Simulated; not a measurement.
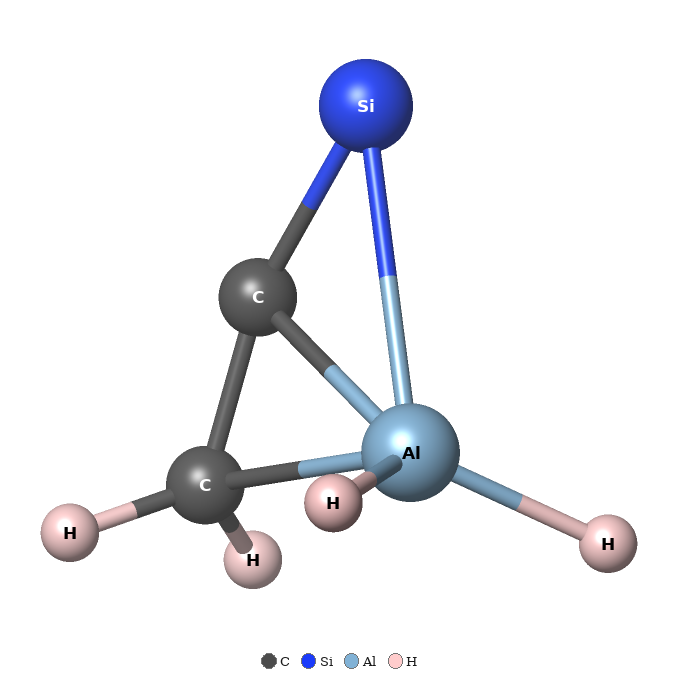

Charge −1, singlet. Computed geometry: PBE0-D4/def2-TZVPD optimisation. No frequency run is at hand to confirm it as a minimum. Level of theory: RKS B3LYP-D4/def2-TZVPPD.

Computed properties:

The species is C2H4AlSi(-).
- dispersion correction: −37.9 kJ/mol

Cost: the B3LYP-D4/def2-TZVPPD run behind this (8 atoms in its input) took 4.1 s (wall time) on 2 threads of Arm Neoverse V2. The host was shared, so the time is rough. The program was a development build.
